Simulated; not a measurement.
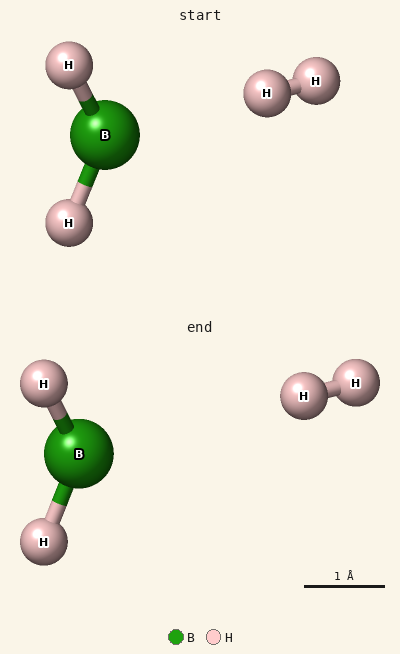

The structure of BH4 (multiplicity 2) before (top) and after (bottom) a relaxation, at one scale.

A ball-and-stick model, seen at a tilt.

The run was meant to prepare an end point of a later path (reaction) calculation, from a guessed geometry; whether the relaxed structure still is that end point isn't judged here.

Theory: UKS BLYP/def2-SVP. Settings: collinear spin; force threshold 0.03 eV/Å; at most 50 steps.

Q: Describe what moved and what it gained.

A: After 5 geometry steps the energy has fallen by 8.95 kJ/mol. The largest force component goes from 2 to 0.0053 eV/Å. The largest move after the best rigid fit is that of an H atom, 0.59 Å. Largest moves by element: H 0.59 Å, B 0.38 Å. Near-neighbour distances that change, for instance: H–H 0.725 → 0.768 Å.

Limits of the set-up: the start holds two separate molecules, 2.4 Å apart at their closest, whose relative position is a soft coordinate and is computed without a dispersion correction.

The BLYP/def2-SVP relaxation behind this (5 atoms in its input) took 4.2 s of wall time on one thread of Arm Neoverse V2, with a peak memory of 0.089 GiB. The host was shared, and the program was a development build.
